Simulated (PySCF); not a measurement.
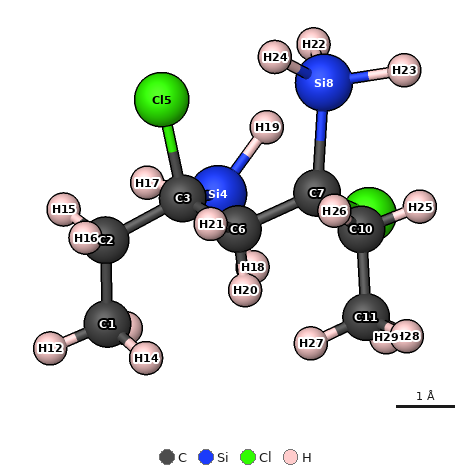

Fig. 1: The input geometry (ball-and-stick view, seen at a tilt; atoms are numbered from 1 in the order of the input). Bond lengths as drawn: C–C 1.52 to 1.53 Å, C–Cl 1.80 to 1.81 Å, C–H 1.09 to 1.10 Å, C–Si 1.93 Å and H–Si 1.45 to 1.47 Å.

# NMR shielding calculation of C$_{7}$H$_{18}$Cl$_{2}$Si$_{2}$

System: C$_{7}$H$_{18}$Cl$_{2}$Si$_{2}$.
Method: GIAO WP04/6-31G* NMR shielding, non-relativistic, gas phase (PySCF 2.14.0).

The geometry comes from this level: GFN2-xTB. Figures and captions count atoms from 1; the log counts them from 0 in places.

Output:
```
coarse grid: 25264 points
cycle   1  E = -1799.1656733736  dE =  6.560e-01  |g| = 7.151e-01  |ddm| = 4.888e+00
cycle   2  E = -1799.1349159020  dE =  3.076e-02  |g| = 7.991e-01  |ddm| = 1.652e+00
cycle   3  E = -1799.3094642759  dE = -1.745e-01  |g| = 7.801e-02  |ddm| = 8.688e-01
cycle   4  E = -1799.3108981261  dE = -1.434e-03  |g| = 3.266e-02  |ddm| = 1.633e-01
cycle   5  E = -1799.3111886964  dE = -2.906e-04  |g| = 1.171e-02  |ddm| = 5.688e-02
cycle   6  E = -1799.3112214624  dE = -3.277e-05  |g| = 3.681e-03  |ddm| = 1.534e-02
cycle   7  E = -1799.3112251349  dE = -3.672e-06  |g| = 5.229e-04  |ddm| = 5.164e-03
final grid: 222496 points
cycle   8  E = -1799.1462204729  dE = -7.912e-05  |g| = 1.182e-02  |ddm| = 4.764e-02
cycle   9  E = -1799.1461821672  dE =  3.831e-05  |g| = 1.674e-02  |ddm| = 2.977e-02
cycle  10  E = -1799.1462574862  dE = -7.532e-05  |g| = 2.255e-03  |ddm| = 1.989e-02
cycle  11  E = -1799.1462588491  dE = -1.363e-06  |g| = 4.021e-04  |ddm| = 3.006e-03
cycle  12  E = -1799.1462588881  dE = -3.903e-08  |g| = 1.015e-04  |ddm| = 5.437e-04
cycle  13  E = -1799.1462588909  dE = -2.763e-09  |g| = 2.754e-05  |ddm| = 1.823e-04
cycle  14  E = -1799.1462588911  dE = -2.092e-10  |g| = 5.891e-06  |ddm| = 4.295e-05
```

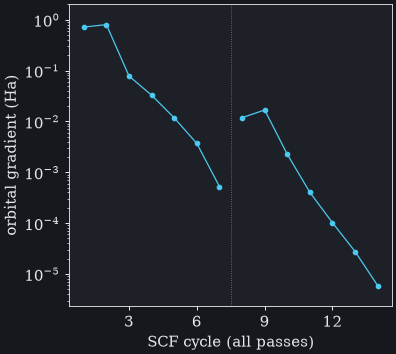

Fig. 2: Convergence of the self-consistent field: orbital gradient against the SCF cycle. The dotted line marks the change from a coarse to the final integration grid. The first 7 cycles use a coarse grid, the final grid takes over at cycle 8, and the field converges after 14 cycles in all.

```
converged SCF energy = -1799.1462588911

GIAO shielding tensors (ppm)
atom      isotropic    diamagn.    paramagn.     s11        s22        s33       span
  0 C      171.755     249.711     -77.956    163.292    168.730    183.244     19.951
  1 C      144.749     244.849    -100.100    127.648    138.530    168.067     40.419
  2 C      117.445     247.204    -129.758     87.327    105.896    159.114     71.787
  3 Si     439.986     882.594    -442.608    405.888    433.001    481.070     75.182
  4 Cl     727.730    1152.552    -424.822    574.619    634.507    974.064    399.445
  5 C      136.377     253.058    -116.681    117.835    142.132    149.164     31.330
  6 C      118.518     247.304    -128.786     91.003    106.881    157.670     66.668
  7 Si     437.801     881.754    -443.953    396.138    426.169    491.096     94.958
  8 Cl     783.334    1153.668    -370.334    633.858    723.215    992.928    359.070
  9 C      149.029     244.280     -95.250    137.061    141.848    168.179     31.119
 10 C      174.803     249.100     -74.296    167.292    173.593    183.525     16.233
 11 H       31.604      28.759       2.845     27.255     28.651     38.904     11.649
 12 H       31.672      31.137       0.535     27.109     31.708     36.200      9.090
 13 H       31.723      32.944      -1.221     26.679     32.492     35.998      9.319
 14 H       30.386      31.026      -0.640     25.594     30.673     34.890      9.296
 15 H       30.595      31.963      -1.369     26.513     30.727     34.543      8.030
 16 H       29.134      31.460      -2.326     25.572     27.507     34.323      8.751
 17 H       28.607      33.187      -4.580     24.983     27.614     33.225      8.241
 18 H       28.648      32.823      -4.175     24.986     28.574     32.385      7.399
 19 H       29.952      37.734      -7.781     23.592     31.958     34.306     10.714
 20 H       30.829      36.085      -5.256     26.355     32.146     33.987      7.632
 21 H       28.525      32.380      -3.855     24.656     28.584     32.335      7.679
 22 H       29.217      31.125      -1.907     25.354     27.970     34.328      8.975
 23 H       28.724      31.902      -3.178     24.530     27.764     33.879      9.349
 24 H       30.592      30.906      -0.315     25.274     30.837     35.663     10.389
 25 H       30.816      31.309      -0.493     26.013     30.406     36.029     10.016
 26 H       31.709      32.506      -0.797     26.616     31.901     36.611      9.995
 27 H       31.759      28.784       2.975     27.020     29.076     39.182     12.162
 28 H       31.103      31.702      -0.599     26.269     32.263     34.777      8.508
```

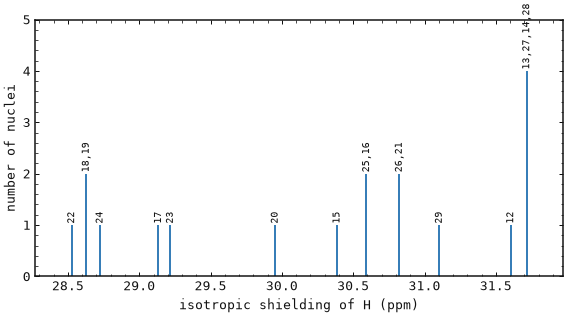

Fig. 3: Isotropic shieldings of the hydrogen nuclei in this fixed geometry, labelled by atom number; shielding grows to the right, so chemical shift grows to the left. The least shielded is H22 (28.5 ppm), the most shielded H28 (31.8 ppm).

This output came from the following input.

Input file:
```
{"job": {"xc": "WP04", "basis": "6-31G*", "kind": "nmr", "pop": false}, "charge": 0, "multiplicity": 1}
C     -2.663425    -1.440595     0.879879
C     -2.347926     0.046182     0.995577
C     -1.266172     0.539562     0.030551
Si    -1.793266     0.299630    -1.806938
Cl    -1.224482     2.332355     0.255735
C      0.086767    -0.004732     0.456064
C      1.323029     0.414752    -0.323231
Si     1.629931     2.297826    -0.608516
Cl     1.181774    -0.278014    -1.981901
C      2.577161    -0.189327     0.314416
C      2.545666    -1.698922     0.539057
H     -3.459000    -1.696748     1.576105
H     -2.995304    -1.688069    -0.125045
H     -1.799041    -2.054270     1.120251
H     -3.262833     0.609664     0.800902
H     -2.041574     0.268599     2.023116
H     -3.232268     0.592653    -1.790168
H     -1.603414    -1.085061    -2.227427
H     -1.149976     1.286463    -2.660889
H      0.003732    -1.093438     0.408462
H      0.264682     0.273331     1.502162
H      0.793005     2.826152    -1.673941
H      3.017044     2.342670    -1.091609
H      1.578070     2.998669     0.670646
H      3.429801     0.043850    -0.325928
H      2.740045     0.315613     1.270497
H      1.852204    -1.973558     1.330283
H      3.535814    -2.043732     0.828283
H      2.260050    -2.213556    -0.375532
```

The first line tells a small driver script what to run in PySCF; the rest is the geometry in Å.

Command:
```bash
OMP_NUM_THREADS=1 python <driver script> task.json out
```

Results in brief:

| quantity | value |
| --- | --- |
| outcome | converged |
| total energy | −1799.146259 hartree |
| HOMO | −8.82 eV |
| LUMO | −1.64 eV |
| dipole moment | 2.65 D |
| isotropic shielding, C | 117.4 to 174.8 ppm |
| isotropic shielding, Si | 437.8 to 440.0 ppm |
| isotropic shielding, Cl | 727.7 to 783.3 ppm |
| isotropic shielding, H | 28.5 to 31.8 ppm |
| hardware | 1 CPU thread, shared host |
| wall time | 54 s |
| peak memory | 1.2 GiB |

Hardware used: one thread of AMD EPYC 7B13. The machine was shared with other jobs.
